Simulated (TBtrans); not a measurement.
# Electron transmission: BN in line between two Ru chains

The transmission of BN in line between two Ru chains, at zero bias (PBE in SIESTA and TBtrans, DZP basis). The grey steps count the channels that the perfect lead has open at each energy, the most that could pass. Both spins are treated alike.

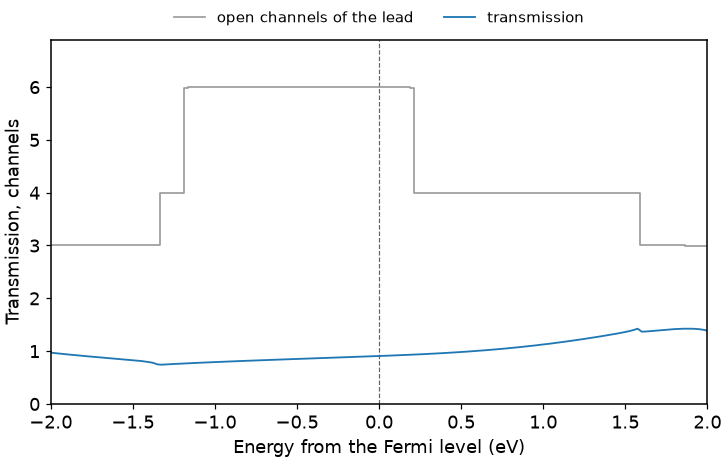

At the Fermi level the lead offers six channels for each spin, of which 0.906 gets through. That makes a conductance of 0.906 G₀ (G₀ = 2e²/h). The leads are straight, evenly spaced chains, which a free chain of such atoms needn't be.

Values given without a source come from calculations.

The run (TBtrans, transmission, PBE, BRu12N, 14 atoms, k-mesh 1×1×2, basis DZP, transverse mesh 1×1) took 2.8 s on 4 MPI ranks of Arm Neoverse V1, shared host. The earlier runs whose files it reads are not counted.
